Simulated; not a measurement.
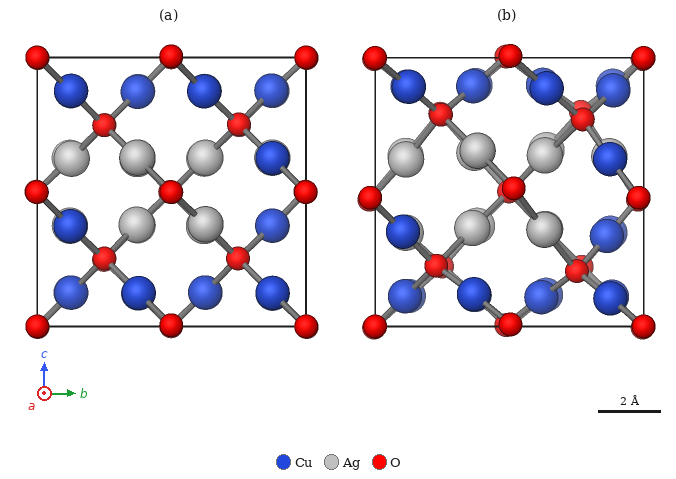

The structure of a crystal of Cu20Ag12O16 (a generated structure) before (left) and after (right) a relaxation, at one scale.

A ball-and-stick model of the cell of the calculation, seen along the a axis.

Theory: DFT, PBEsol, PAW, plane waves. Set-up: plane-wave cutoff 420 eV; k-point mesh 1 × 1 × 1; mesh shifted by (0.25, 0.25, 0.25); no spin polarisation; cell relaxed at fixed shape; force threshold 0.03 eV/Å; at most 80 steps.

Question: Describe what moved and what it gained.

Answer: The largest move relative to the cell is that of an O atom, 0.49 Å along [1 1 3]. By element the largest moves are O 0.49 Å, Cu 0.35 Å, Ag 0.33 Å. Cell: a = b = c 8.813 → 8.799 Å (−0.2 %). Volume −0.5 %. Among the contacts that change: Ag–O 1.882 → 2.100 Å, Ag–O 1.875 → 2.082 Å, Ag–O 1.859 → 2.048 Å, Ag–O 1.906 → 2.094 Å. Bond angles that change, for instance: Ag–O–Ag 109.5° → 95.5°, Ag–O–Ag 110.9° → 97.0°, Cu–O–Cu 109.0° → 122.2°. The space group stays P1 (No. 1). After 7 geometry steps the energy has fallen by 6.608 eV per cell of the calculation. Largest force component: 4.2 eV/Å at the start, 0.014 eV/Å at the end. Pressure: 2.77 GPa at the start and −0.02 GPa at the end.

Cost: the run behind this (48 atoms in its input) took 18 s of wall time on one NVIDIA H100 GPU, with 2 threads of AMD EPYC 7R13. Launch command: `dft run in.yaml --threads 2 --pin off --max-ram 20900MiB --runs-dir r --events-out ev --progress --plain --backend cuda --devices 0, --max-vram 18GiB`. The host was shared, so the time is rough. The program was a development build.
